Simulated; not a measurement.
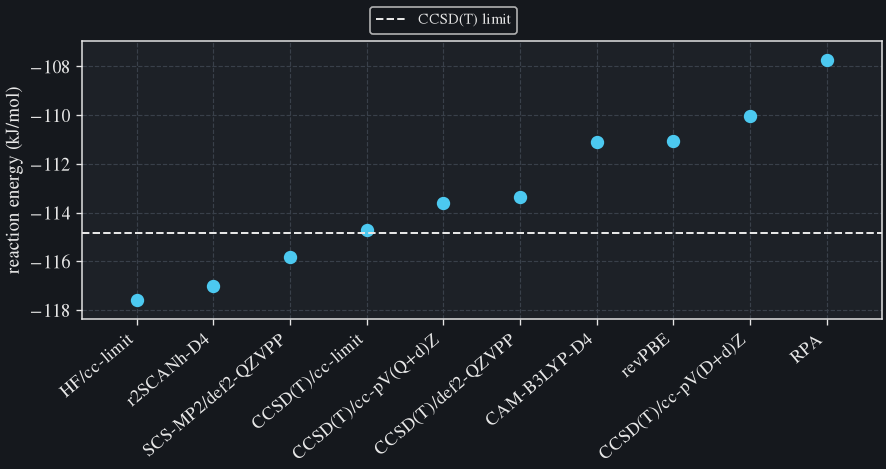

Electronic reaction energy of CH₆AlNS ([CH3][Al]([NH2])[SH]) + H₂S (S) → AlNH₄S₂ ([NH2][Al]([SH])[SH]) + CH₄ (C) (SMILES in brackets) at several levels (functionals in def2-TZVPP unless a basis is named), isolated molecules at PBE0-D4 triple-zeta geometries, minima by their frequencies, no zero-point or thermal terms. The line is frozen-core CCSD(T) at the basis limit (scheme: direct). RPA holds a correlation term that converges slowly with the basis, so part of the distance to the limit is basis error. No dispersion term is added to revPBE. The distance of SCS-MP2/def2-QZVPP, CCSD(T)/cc-pV(Q+d)Z, CCSD(T)/def2-QZVPP and CCSD(T)/cc-pV(D+d)Z to the limit includes basis error.

### Which level comes closest to the line (CCSD(T) limit), and which misses most?

Closest CCSD(T)/cc-limit (−114.7 kJ/mol), against −114.8 kJ/mol; farthest RPA (−107.7 kJ/mol).

### Give the values.

```tsv
level	kJ/mol	less CCSD(T) limit
HF/cc-limit	−117.6	−2.7
r2SCANh-D4	−117.0	−2.2
SCS-MP2/def2-QZVPP	−115.8	−1.0
CCSD(T)/cc-limit	−114.7	0.1
CCSD(T)/cc-pV(Q+d)Z	−113.6	1.2
CCSD(T)/def2-QZVPP	−113.4	1.5
CAM-B3LYP-D4	−111.1	3.7
revPBE	−111.1	3.8
CCSD(T)/cc-pV(D+d)Z	−110.0	4.8
RPA	−107.7	7.1
CCSD(T) limit	−114.8	0.0
```
